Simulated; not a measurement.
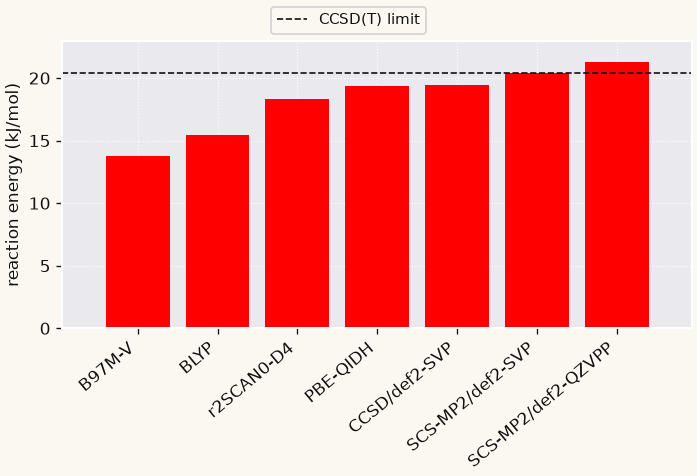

Electronic reaction energy of CH₈N₂SSi (C[Si](N)(N)S) + SiHClF₂ (F[SiH](F)Cl) → CH₈N₂Si (C[SiH](N)N) + SiHSClF₂ (F[Si](F)(S)Cl) (SMILES in brackets) at several levels (functionals in def2-TZVPP unless a basis is named), isolated molecules at PBE0-D4 triple-zeta geometries, minima by their frequencies, no zero-point or thermal terms. The line is frozen-core CCSD(T) at the basis limit (MP2 extrapolated from triple and quadruple zeta, plus CCSD(T) less MP2 in a smaller set). PBE-QIDH holds a correlation term that converges slowly with the basis, so part of the distance to the limit is basis error. No dispersion term is added to BLYP and PBE-QIDH. The distance of CCSD/def2-SVP, SCS-MP2/def2-SVP and SCS-MP2/def2-QZVPP to the limit includes basis error.

Which level comes closest to the line (CCSD(T) limit), and which misses most?

Closest SCS-MP2/def2-SVP (20.4 kJ/mol), against 20.4 kJ/mol; farthest B97M-V (13.8 kJ/mol).

Give the values.

| level | kJ/mol | less CCSD(T) limit |
| --- | --- | --- |
| B97M-V | 13.8 | −6.6 |
| BLYP | 15.5 | −4.9 |
| r2SCAN0-D4 | 18.4 | −2.0 |
| PBE-QIDH | 19.3 | −1.0 |
| CCSD/def2-SVP | 19.5 | −0.9 |
| SCS-MP2/def2-SVP | 20.4 | 0.1 |
| SCS-MP2/def2-QZVPP | 21.3 | 0.9 |
| CCSD(T) limit | 20.4 | 0.0 |
